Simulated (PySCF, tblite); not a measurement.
# C₅H₁₂B₂N₂O: geometry, infrared bands and NMR shifts

What infrared bands and NMR shifts should C₅H₁₂B₂N₂O (`C#CCB(OCC)B(N)N`) show?

Computed with tblite 0.8.0 and PySCF 2.14.0, with density-fitted response routines of our own, on a single molecule in the gas phase. Atoms count from 0, in the outputs and in this text.

## (1) The molecule as given

22 atoms, charge 0, multiplicity 1; geometry from: force field or distance geometry start.

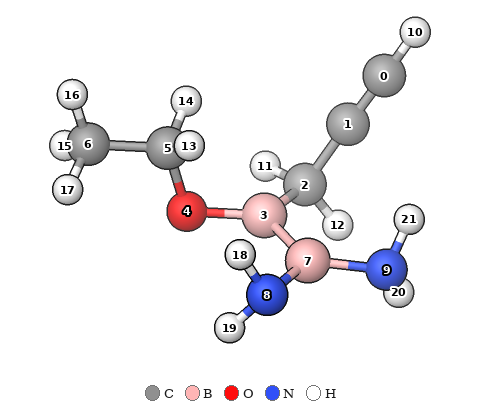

The starting geometry (carbon grey, boron pink, oxygen red, nitrogen blue, hydrogen white), atoms numbered; sticks join atoms by distance.

## (2) Optimising the geometry with GFN2-xTB

The job: settings as JSON, then the geometry in Å.

```
{"job": {"kind": "relax", "xc": "GFN2-xTB", "basis": "xTB"}, "charge": 0, "multiplicity": 1}
C      1.688000     2.721600    -1.190200
C      1.249900     1.634800    -1.475000
C      0.748100     0.297100    -1.797900
B      0.295100    -0.462500    -0.485500
O     -1.128500    -0.798000    -0.264700
C     -1.752300     0.267300     0.412400
C     -3.207500    -0.078000     0.650600
B      1.441900    -1.040200     0.615600
N      0.998100    -1.864300     1.819100
N      2.916700    -0.790600     0.395600
H      2.049200     3.682800    -0.948200
H     -0.142500     0.412800    -2.468800
H      1.515300    -0.278700    -2.323200
H     -1.267000     0.443000     1.406000
H     -1.716300     1.215900    -0.184300
H     -3.726500    -0.243400    -0.303600
H     -3.709000     0.753300     1.196600
H     -3.283700    -1.010200     1.266900
H      0.343700    -1.263100     2.386200
H      0.446200    -2.672100     1.468600
H      3.167100    -1.155500    -0.548000
H      3.063600     0.247400     0.370700
```

Command:

```bash
$ OMP_NUM_THREADS=1 python probes_run.py task.json out
```

This one command runs all jobs of the session in turn.

What it wrote:

```text
step      E/eV     max force
  0    -791.34946    2.126
  1    -791.58722    1.458
  2    -791.56253    4.931
  3    -791.70823    0.762
  4    -791.73188    0.463
  5    -791.77593    0.565
  6    -791.80547    0.652
  7    -791.85418    0.640
  8    -791.91034    0.665
  9    -791.99800    0.716
 10    -792.07222    0.659
 11    -792.15273    0.744
 12    -792.24096    0.855
 13    -792.34155    0.827
 14    -792.44660    0.777
 15    -792.53526    1.503
 16    -792.67935    1.387
 17    -792.81713    1.143
 18    -792.93498    0.925
 19    -793.13096    1.419
 20    -793.23729    1.912
 21    -793.37116    1.150
 22    -793.46164    0.986
 23    -793.53974    0.723
 24    -793.61634    0.640
 25    -793.68236    0.451
 26    -793.71665    0.466
 27    -793.74777    0.454
 28    -793.77844    0.533
 29    -793.81973    0.436
 30    -793.86019    0.341
 31    -793.88094    0.318
 32    -793.90639    0.345
 33    -793.93245    0.412
 34    -793.96216    0.437
 35    -793.98945    0.347
 36    -794.01189    0.325
 37    -794.00780    1.058
 38    -794.04311    0.471
 39    -794.05921    0.303
 40    -794.09350    0.291
 41    -794.10421    0.352
 42    -794.11936    0.379
 43    -794.13938    0.437
 44    -794.16001    0.302
 45    -794.17542    0.292
 46    -794.18596    0.286
 47    -794.19979    0.301
 48    -794.21672    0.285
 49    -794.22856    0.216
 50    -794.23496    0.172
 51    -794.24024    0.174
 52    -794.24637    0.215
 53    -794.25324    0.237
 54    -794.25906    0.154
 55    -794.26388    0.188
 56    -794.26829    0.179
 57    -794.27286    0.193
 58    -794.27692    0.146
 59    -794.28114    0.152
 60    -794.28637    0.213
 61    -794.29297    0.223
 62    -794.29969    0.207
 63    -794.30549    0.153
 64    -794.31038    0.144
 65    -794.31530    0.197
 66    -794.31974    0.209
 67    -794.32363    0.183
 68    -794.32689    0.121
 69    -794.33030    0.125
 70    -794.33220    0.108
 71    -794.33517    0.096
 72    -794.33710    0.095
 73    -794.33899    0.086
 74    -794.34058    0.074
 75    -794.34195    0.076
 76    -794.34324    0.085
 77    -794.34484    0.094
 78    -794.34705    0.115
 79    -794.34936    0.117
 80    -794.35134    0.094
 81    -794.35271    0.089
 82    -794.35414    0.090
 83    -794.35556    0.080
 84    -794.35682    0.082
 85    -794.35777    0.076
 86    -794.35870    0.071
 87    -794.35980    0.068
 88    -794.36088    0.064
 89    -794.36154    0.047
 90    -794.36204    0.052
 91    -794.36261    0.054
 92    -794.36318    0.058
 93    -794.36373    0.050
 94    -794.36422    0.049
 95    -794.36470    0.043
 96    -794.36520    0.046
 97    -794.36570    0.049
 98    -794.36616    0.052
 99    -794.36653    0.052
100    -794.36694    0.041
101    -794.36727    0.033
102    -794.36759    0.031
103    -794.36774    0.033
104    -794.36799    0.026
105    -794.36816    0.027
106    -794.36832    0.039
107    -794.36845    0.104
108    -794.36864    0.034
109    -794.36884    0.035
110    -794.36896    0.028
111    -794.36904    0.026
112    -794.36917    0.027
113    -794.36931    0.033
114    -794.36947    0.033
115    -794.36960    0.023
116    -794.36973    0.028
117    -794.36988    0.035
118    -794.37005    0.036
119    -794.37023    0.030
120    -794.37039    0.027
121    -794.37053    0.029
122    -794.37066    0.026
123    -794.37080    0.024
124    -794.37095    0.026
125    -794.37114    0.029
126    -794.37134    0.030
127    -794.37155    0.040
128    -794.37179    0.047
129    -794.37210    0.045
130    -794.37246    0.038
131    -794.37276    0.035
132    -794.37295    0.029
133    -794.37311    0.029
134    -794.37334    0.040
135    -794.37373    0.051
136    -794.37420    0.049
137    -794.37456    0.034
138    -794.37477    0.034
139    -794.37494    0.042
140    -794.37516    0.037
141    -794.37543    0.047
142    -794.37569    0.049
143    -794.37592    0.048
144    -794.37617    0.054
145    -794.37655    0.052
146    -794.37695    0.038
147    -794.37733    0.040
148    -794.37773    0.067
149    -794.37834    0.080
150    -794.37939    0.098
151    -794.38068    0.067
152    -794.38115    0.091
153    -794.38198    0.059
154    -794.38237    0.043
155    -794.38287    0.040
156    -794.38365    0.048
157    -794.38445    0.051
158    -794.38518    0.058
159    -794.38582    0.082
160    -794.38640    0.053
161    -794.38694    0.055
162    -794.38747    0.153
163    -794.38810    0.060
164    -794.38858    0.044
165    -794.38898    0.056
166    -794.38924    0.038
167    -794.38952    0.031
168    -794.38980    0.028
169    -794.39005    0.032
170    -794.39024    0.034
171    -794.39037    0.027
172    -794.39052    0.028
173    -794.39069    0.025
174    -794.39088    0.033
175    -794.39109    0.032
176    -794.39130    0.030
177    -794.39149    0.037
178    -794.39166    0.031
179    -794.39184    0.034
180    -794.39209    0.041
181    -794.39242    0.040
182    -794.39281    0.054
183    -794.39326    0.063
184    -794.39380    0.054
185    -794.39441    0.057
186    -794.39500    0.044
187    -794.39542    0.049
188    -794.39574    0.075
189    -794.39605    0.068
190    -794.39635    0.074
191    -794.39663    0.054
192    -794.39691    0.044
193    -794.39720    0.035
194    -794.39744    0.028
195    -794.39762    0.028
196    -794.39773    0.024
197    -794.39783    0.024
198    -794.39792    0.023
199    -794.39801    0.018
200    -794.39807    0.014
201    -794.39812    0.015
202    -794.39816    0.016
203    -794.39819    0.013
204    -794.39822    0.013
205    -794.39824    0.010
```

The steps of the relaxation: (not every step is listed) (the energy doesn't fall at every step)

```
step  energy from step 0 (eV)  largest force (eV/Å)
   0                   0.0000                2.1263
   1                  -0.2378                1.4585
   2                  -0.2131                4.9313
   3                  -0.3588                0.7616
   4                  -0.3824                0.4631
   5                  -0.4265                0.5652
   6                  -0.4560                0.6522
   7                  -0.5047                0.6400
   8                  -0.5609                0.6647
  27                  -2.3983                0.4537
  46                  -2.8365                0.2859
  65                  -2.9658                0.1972
  84                  -3.0074                0.0818
 103                  -3.0183                0.0331
 122                  -3.0212                0.0255
 141                  -3.0260                0.0474
 160                  -3.0369                0.0528
 179                  -3.0424                0.0336
 198                  -3.0485                0.0234
 200                  -3.0486                0.0141
 201                  -3.0487                0.0153
 202                  -3.0487                0.0158
 203                  -3.0487                0.0135
 204                  -3.0488                0.0127
 205                  -3.0488                0.0095
```

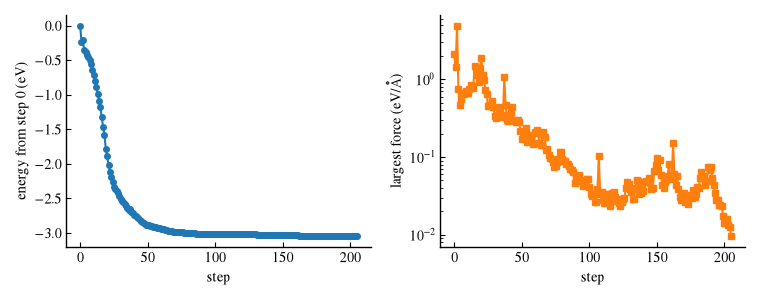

Energy and largest force along the relaxation.

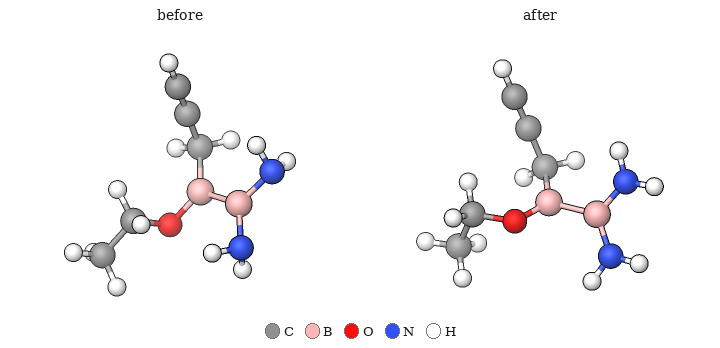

The geometry before (left) and after (right).

Distances of close pairs at the start and the end, largest changes first:

```
  bond  before (Å)  after (Å)  change (Å)
 B3–O4       1.479      1.335      -0.144
 B7–N8       1.525      1.409      -0.116
 B7–N9       1.512      1.410      -0.102
 C2–B3       1.583      1.632      +0.050
N8–H18       1.054      1.006      -0.048
N9–H21       1.049      1.006      -0.042
N9–H20       1.042      1.003      -0.039
N8–H19       1.039      1.003      -0.036
```

The end geometry stands in the next job.

## (3) Infrared spectrum with GFN2-xTB

The job: settings as JSON, then the geometry in Å.

```
{"job": {"kind": "ir", "xc": "GFN2-xTB", "basis": "xTB"}, "charge": 0, "multiplicity": 1}
C      1.020104     2.728673    -1.592230
C      0.722718     1.568338    -1.554234
C      0.357092     0.173134    -1.461245
B      0.287898    -0.270970     0.107753
O     -0.722911     0.125910     0.884686
C     -1.820624     0.931312     0.504209
C     -3.013506     0.068298     0.104627
B      1.534081    -1.198784     0.774214
N      1.291960    -2.328228     1.580902
N      2.879824    -0.878430     0.501352
H      1.286932     3.741083    -1.649352
H     -0.603744     0.034134    -1.966142
H      1.100396    -0.414421    -2.004503
H     -2.080506     1.539367     1.378474
H     -1.542283     1.602366    -0.316093
H     -2.763416    -0.547517    -0.756482
H     -3.861714     0.700014    -0.146550
H     -3.291093    -0.587750     0.926293
H      2.020739    -2.893094     1.984285
H      0.371816    -2.613050     1.860113
H      3.152067    -0.087787    -0.053405
H      3.663759    -1.373212     0.892479
```

What it wrote:

```text
mode    cm-1     km/mol
  1      22.5      0.02
  2      26.1      0.36
  3      62.8      0.93
  4      78.9      0.87
  5     111.5      1.01
  6     115.7      1.35
  7     186.3      0.20
  8     195.2      0.21
  9     237.5      0.76
 10     286.7      0.93
 11     295.5      0.40
 12     338.7      0.86
 13     386.8      3.46
 14     413.8      1.83
 15     443.7     14.77
 16     470.0     20.09
 17     493.1    367.42
 18     506.5      5.02
 19     534.9      8.95
 20     549.7      1.26
 21     590.9     22.04
 22     631.2     20.70
 23     669.1     31.67
 24     807.4      1.42
 25     817.6      2.42
 26     835.4      3.01
 27     897.1     30.80
 28     906.3      8.79
 29     948.2     76.75
 30    1014.8     54.09
 31    1057.4     17.22
 32    1092.3      7.63
 33    1117.7      6.07
 34    1158.0     17.41
 35    1201.3     95.62
 36    1231.7    166.05
 37    1252.9      6.92
 38    1295.2    100.48
 39    1335.2    250.65
 40    1340.6     61.39
 41    1399.3      4.86
 42    1458.7      1.89
 43    1482.1      2.68
 44    1487.8      0.66
 45    1498.2      2.30
 46    1536.0    109.34
 47    1546.7     26.66
 48    2282.6     64.84
 49    2917.4     31.39
 50    2934.3     33.79
 51    2937.9     52.13
 52    2970.2     43.99
 53    3034.7     32.68
 54    3040.5     35.26
 55    3042.3     26.01
 56    3397.6      0.77
 57    3478.7     10.12
 58    3483.6     14.70
 59    3547.0      1.93
 60    3555.8      6.12
```

The strongest bands and the atoms that carry them (share of the mass-weighted mode):

```
cm⁻¹  km/mol                                   atoms
 493   367.4   H19 22 %, H20 21 %, H21 15 %, B7 13 %
 948    76.8                        B3 54 %, C2 20 %
1201    95.6             H12 41 %, C2 28 %, H11 20 %
1232   166.1                                 B7 41 %
1295   100.5              B3 31 %, H14 21 %, O4 17 %
1335   250.7                                 B7 66 %
1536   109.3  H18 29 %, H19 28 %, H21 12 %, H20 12 %
2283    64.8                        C1 59 %, C0 32 %
```

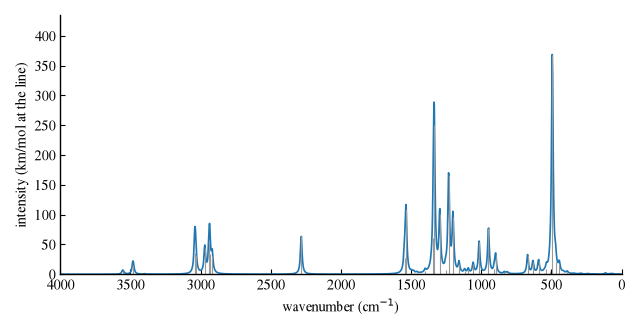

The infrared spectrum from these modes, unscaled. Lines are broadened to a width of 14 cm⁻¹ (Lorentzian).

## (4) NMR shieldings: PBE0/pcSseg-1

Settings changed since step 3:

```diff
@@ -1,2 +1,2 @@
-{"job": {"kind": "ir", "xc": "GFN2-xTB", "basis": "xTB"}, "charge": 0, "multiplicity": 1}
+{"job": {"kind": "nmr", "xc": "PBE0", "basis": "pcSseg-1"}, "charge": 0, "multiplicity": 1}
 C      1.020104     2.728673    -1.592230
```

With the program's defaults for keys left out, this is: GIAO PBE0/pcSseg-1 NMR shielding, non-relativistic, gas phase.

What it wrote:

```text
coarse grid: 18256 points
cycle   1  E = -431.4699782184  dE =  1.261e+00  |g| = 8.034e-01  |ddm| = 4.275e+00
cycle   2  E = -431.3902193715  dE =  7.976e-02  |g| = 1.058e+00  |ddm| = 1.694e+00
cycle   3  E = -431.6052501208  dE = -2.150e-01  |g| = 1.793e-01  |ddm| = 1.031e+00
cycle   4  E = -431.6113878498  dE = -6.138e-03  |g| = 4.281e-02  |ddm| = 1.636e-01
cycle   5  E = -431.6116504850  dE = -2.626e-04  |g| = 2.337e-02  |ddm| = 4.238e-02
cycle   6  E = -431.6117647756  dE = -1.143e-04  |g| = 7.471e-03  |ddm| = 1.950e-02
cycle   7  E = -431.6117777550  dE = -1.298e-05  |g| = 2.013e-03  |ddm| = 6.293e-03
cycle   8  E = -431.6117786700  dE = -9.150e-07  |g| = 2.411e-04  |ddm| = 1.820e-03
final grid: 176112 points
cycle   9  E = -431.6728603239  dE = -5.658e-05  |g| = 1.332e-02  |ddm| = 4.871e-02
cycle  10  E = -431.6728273137  dE =  3.301e-05  |g| = 1.903e-02  |ddm| = 2.120e-02
cycle  11  E = -431.6728957310  dE = -6.842e-05  |g| = 2.434e-03  |ddm| = 1.335e-02
cycle  12  E = -431.6728969300  dE = -1.199e-06  |g| = 4.933e-04  |ddm| = 2.226e-03
cycle  13  E = -431.6728969717  dE = -4.167e-08  |g| = 2.787e-04  |ddm| = 5.421e-04
cycle  14  E = -431.6728969896  dE = -1.797e-08  |g| = 7.324e-05  |ddm| = 2.514e-04
cycle  15  E = -431.6728969908  dE = -1.205e-09  |g| = 1.652e-05  |ddm| = 6.446e-05
cycle  16  E = -431.6728969909  dE = -5.764e-11  |g| = 3.594e-06  |ddm| = 1.532e-05
converged SCF energy = -431.6728969909

GIAO shielding tensors (ppm)
atom      isotropic    diamagn.    paramagn.     s11        s22        s33       span
  0 C      113.247     258.555    -145.309     38.108     46.447    255.185    217.077
  1 C      101.476     265.570    -164.095      0.686      9.624    294.118    293.432
  2 C      176.422     255.588     -79.167    159.916    176.113    193.236     33.319
  3 B       49.120     194.772    -145.652     -0.665     46.767    101.257    101.922
  4 O      113.601     396.530    -282.929    -61.254     58.277    343.781    405.035
  5 C      121.386     244.573    -123.187     90.383    108.543    165.231     74.848
  6 C      165.737     248.598     -82.862    145.778    166.082    185.350     39.571
  7 B       75.168     198.437    -123.269     49.447     55.904    120.151     70.704
  8 N      197.280     315.046    -117.766    140.812    206.723    244.305    103.493
  9 N      194.780     315.613    -120.833    133.569    207.062    243.709    110.139
 10 H       30.461      35.043      -4.582     25.102     25.252     41.028     15.925
 11 H       29.919      31.401      -1.482     26.894     27.885     34.978      8.084
 12 H       29.388      30.293      -0.906     26.569     27.034     34.560      7.990
 13 H       27.365      29.885      -2.520     23.159     26.989     31.947      8.788
 14 H       26.784      32.178      -5.394     21.778     28.283     30.292      8.514
 15 H       30.600      31.289      -0.689     26.489     30.641     34.670      8.181
 16 H       30.633      27.434       3.199     26.768     27.457     37.673     10.905
 17 H       30.111      29.390       0.720     26.561     28.154     35.619      9.058
 18 H       29.486      29.565      -0.079     24.007     26.726     37.726     13.718
 19 H       29.342      33.138      -3.797     22.900     27.865     37.260     14.360
 20 H       29.041      33.119      -4.079     22.629     28.123     36.370     13.741
 21 H       29.339      29.630      -0.291     23.914     26.567     37.537     13.623
```

It took 2 min on 1 thread of Arm Neoverse N1, shared host; peak memory 1 GiB.

The references, computed at this level on geometries of the same kind, shield at (ppm): 1H TMS 31.72, 13C TMS 186.9, 15N NH3 267.7, 17O H2O 336.1, 11B BF3·OEt2 100.1. Their shielding less the atom's gives the shift. The references are single molecules in the gas phase, so shifts against H2O, NH3, PH3, H3PO4 or CFCl3 are not on the usual liquid scales and can be off by tens of ppm. Atoms listed in one row are averaged.

```
             atoms                                    environment  σ (ppm)  δ (ppm)  δ scaled to CDCl3
                C1                                  alkyne carbon    101.5     85.4               81.5
                C0                         terminal alkyne carbon    113.2     73.7               70.0
                C5                            sp3 CH2 bonded to O    121.4     65.5               62.1
                C6                                  methyl carbon    165.7     21.2               18.8
                C2                propargylic sp3 CH2 bonded to B    176.4     10.5                8.3
          H13, H14             hydrogen on an sp3 CH2 bonded to O    27.07     4.64               4.48
H18, H19, H20, H21             hydrogen on a nitrogen bonded to B    29.30     2.42                  –
          H11, H12  hydrogen on a propargylic sp3 CH2 bonded to B    29.65     2.06               2.05
     H15, H16, H17                    hydrogen on a methyl carbon    30.45     1.27               1.30
               H10           hydrogen on a terminal alkyne carbon    30.46     1.26               1.29
                B3                        boron bonded to C, B, O     49.1     50.9                  –
                B7                         boron bonded to B, 2 N     75.2     24.9                  –
                O4                          oxygen bonded to C, B    113.6    222.5                  –
            N8, N9                      nitrogen bonded to B, 2 H    196.0     71.7                  –
```

The scaled column applies a straight-line fit of computed shieldings to shifts measured in CDCl3 (root-mean-square error 0.16 ppm for H, 1.9 ppm for C).

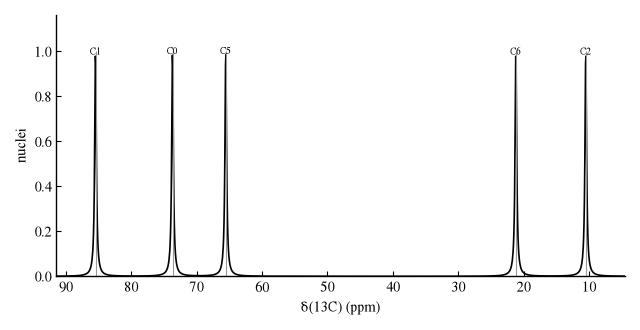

13C lines at the computed shifts, without couplings. Lines are broadened to a width of 0.30 ppm (Lorentzian).

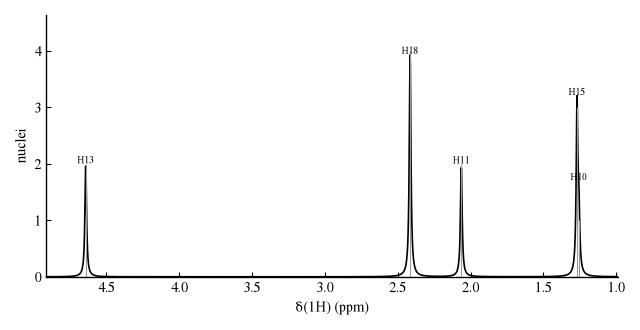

1H lines at the computed shifts, without couplings. Lines are broadened to a width of 0.01 ppm (Lorentzian).

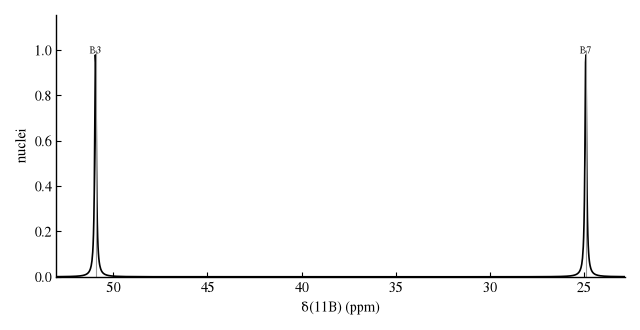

11B lines at the computed shifts, without couplings. Lines are broadened to a width of 0.10 ppm (Lorentzian).

Charges from the same density, by scheme (e):

```
 atoms  Mulliken    IAO  Hirshfeld  ESP fit
    C0     -0.42  -0.29      -0.14    -0.58
    C1      0.09  -0.01      -0.04     0.20
    C2     -0.34  -0.44      -0.13    -0.55
    B3      0.38   0.28       0.16     0.46
    O4     -0.48  -0.34      -0.15    -0.53
    C5      0.01  -0.05       0.02     0.46
    C6     -0.31  -0.43      -0.12    -0.39
    B7      0.38   0.15       0.08     0.46
N8, N9     -0.49  -0.57      -0.27    -1.03
```

Hirshfeld charges:

C0 -0.14; C1 -0.04; C2 -0.13; B3 0.16; O4 -0.15; C5 0.02; C6 -0.12; B7 0.08; N8 -0.27; N9 -0.27; H10 0.08; H11 0.05; H12 0.05; H13 0.05; H14 0.04; H15 0.04; H16 0.05; H17 0.04; H18 0.12; H19 0.12; H20 0.12; H21 0.12

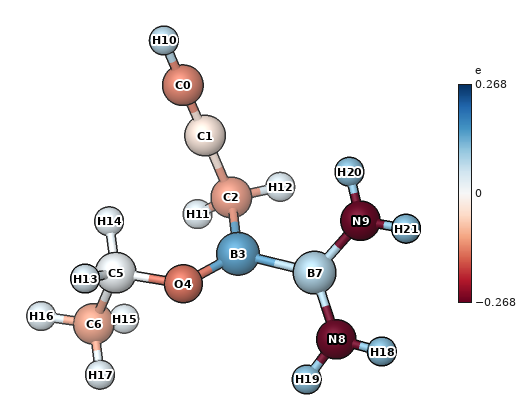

Hirshfeld charges, as colours on the atoms.

Mayer bond orders: C0–C1 2.56, C1–C2 1.12, C2–B3 0.84, B3–O4 1.27, O4–C5 0.86, C5–C6 1.07, B3–B7 1.01, B7–N8 1.20, B7–N9 1.21.

The fields below are evaluated on a grid from the run's orbitals.

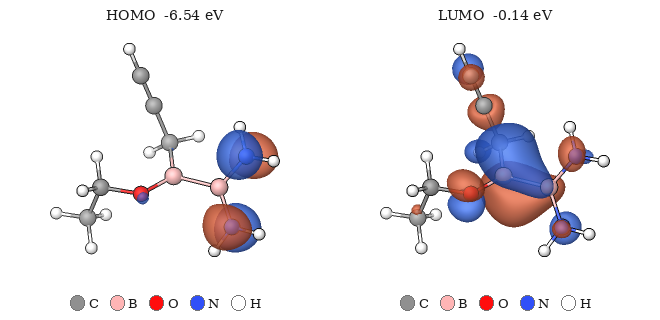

PBE0/pcSseg-1 orbitals near the gap, drawn at the value that encloses 70 % of each; the two colours are the two signs.

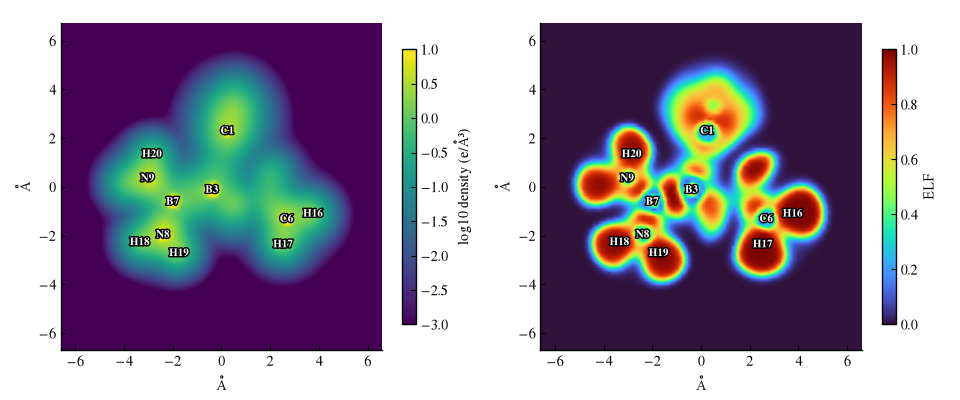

Density (left) and ELF (right) in a plane through or near 11 of the atoms.

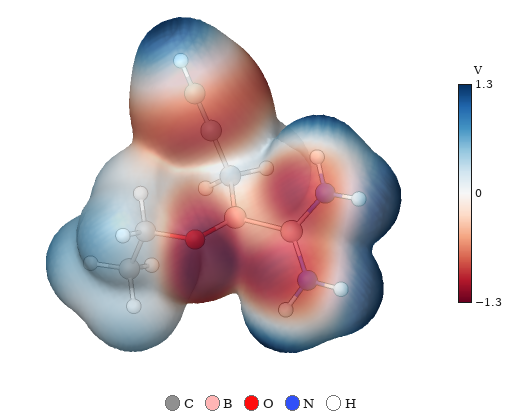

The potential that a unit positive charge feels on the 0.002 e/bohr³ surface, from -1.27 V near O4 to 1.30 V near H21.

## (5) What came out

| quantity | value |
| --- | --- |
| strongest single infrared mode (GFN2-xTB) | 493 cm⁻¹, 367 km/mol |
| zero-point energy (GFN2-xTB) | 110.1 kcal/mol |
| 13C shifts against TMS (PBE0/pcSseg-1) | 85.4, 73.7, 65.5, 21.2, 10.5 ppm |
| 1H shifts against TMS (PBE0/pcSseg-1, means over atoms taken as alike) | 4.64, 2.42, 2.06, 1.27, 1.26 ppm |
| 11B shifts against BF3·OEt2 (PBE0/pcSseg-1) | 50.9, 24.9 ppm |
| 17O shifts against H2O (PBE0/pcSseg-1) | 222.5 ppm |
| 15N shifts against NH3 (PBE0/pcSseg-1, means over atoms taken as alike) | 71.7 ppm |
| surface potential, least and greatest | -1.27 V and 1.30 V |

**Reading.** The optimisation took 205 steps and gained 3.049 eV; among the close pairs (by a distance rule), B3–O4 changed most, from 1.479 to 1.335 Å. All 60 modes are real, so the xTB geometry is a minimum. The strongest single mode, at 493 cm⁻¹, is spread over several atoms, H19, H20, H21, B7 among them. GFN2-xTB is a fitted tight-binding method: band positions and strengths are rough. Its intensities can rank the bands wrongly. At PBE0/pcSseg-1: The largest span, 405 ppm, is at O4, where the paramagnetic term is -283 ppm.
